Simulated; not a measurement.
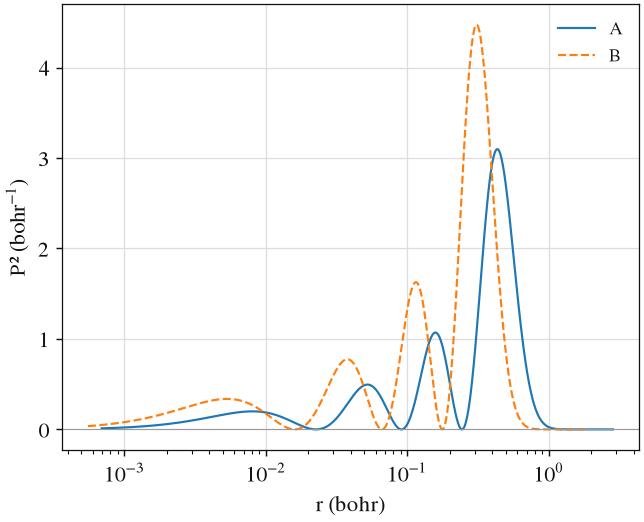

Two nuclei with the same 54 electrons, [Kr] 4d10 4f8 (high spin), were computed: Hf¹⁸⁺; Th³⁶⁺. Method: scalar-relativistic Kohn-Sham, SCAN, spin-polarised, spherical densities, finite nucleus; computed with the in-house radial solver.

The plot shows P² of the 4s down orbital in both runs (large components where relativistic).

Which curve belongs to which run?

A is Hf¹⁸⁺ (⟨r⟩ = 0.460 bohr, eigenvalue −950.4 eV); B is Th³⁶⁺ (⟨r⟩ = 0.323 bohr, eigenvalue −2480 eV). The larger nuclear charge pulls the orbital in.

Cost: of two timed runs behind this, the shorter took 0.2 s of wall time and the longer 0.22 s, on one thread (processor not recorded).
